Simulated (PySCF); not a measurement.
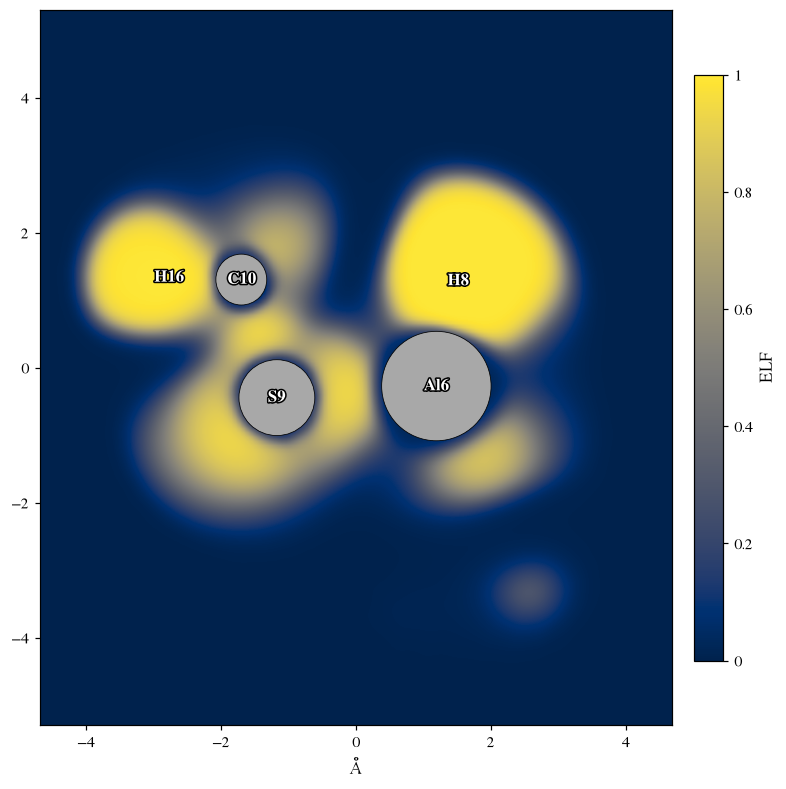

The picture shows: C$_{2}$H$_{10}$Al$_{2}$S$_{2}$. ELF on the plane of atoms H8, Al6 and S9. Grey discs cover the atomic cores.

Geometry: PBE0-D3(BJ)/def2-SVP.

These are results of PBE0/pcSseg-1 Al:pcSseg-2, SCF density, gas phase, non-relativistic in PySCF, not measurements.

```yaml
atoms:
  - { symbol: Al, position_ang: [-0.4980, -1.0925, 1.0834] }
  - { symbol: H, position_ang: [-0.1720, -0.8566, 2.6206] }
  - { symbol: H, position_ang: [-1.1978, -2.3699, 0.4477] }
  - { symbol: S, position_ang: [-1.6091, 0.8571, 0.3328] }
  - { symbol: C, position_ang: [-1.1427, 2.0887, 1.6010] }
  - { symbol: Al, position_ang: [0.1841, 1.0256, -1.2005] }
  - { symbol: H, position_ang: [0.8615, 2.4382, -0.9321] }
  - { symbol: H, position_ang: [-0.2877, 0.4637, -2.6108] }
  - { symbol: S, position_ang: [1.4538, -0.7098, -0.2059] }
  - { symbol: C, position_ang: [1.3890, -2.0263, -1.4707] }
  - { symbol: H, position_ang: [-2.0101, 2.2348, 2.2571] }
  - { symbol: H, position_ang: [-0.2884, 1.7445, 2.1989] }
  - { symbol: H, position_ang: [-0.8913, 3.0328, 1.1017] }
  - { symbol: H, position_ang: [0.3661, -2.1781, -1.8376] }
  - { symbol: H, position_ang: [2.0435, -1.7344, -2.3019] }
  - { symbol: H, position_ang: [1.7647, -2.9520, -1.0172] }
```

Interpret the plot.

Answer.
- Atoms in the plane: Al, H, S and C.
- C–S (1.83 Å): the ELF peaks at about 0.90 between the atoms (a covalent bond).
- Al–S (2.37 Å): the ELF peaks at about 0.95 between the atoms (a polar covalent bond).
- C–H (1.10 Å): the ELF climbs to about 1 towards the hydrogen, as it does in any bond to H; an ordinary covalent bond to hydrogen.
- Al–H (1.59 Å): the ELF climbs to about 1 towards the hydrogen.
- The ELF also peaks beside S9, away from the bonds: lone-pair regions.

Timing: the PBE0/pcSseg-1 Al:pcSseg-2 NMR shielding run behind this (16 atoms in its input) needed 51 s (wall time) on one thread of Arm Neoverse V1, with a peak memory of 1.4 GiB. The host was shared with other jobs, which can slow a run.
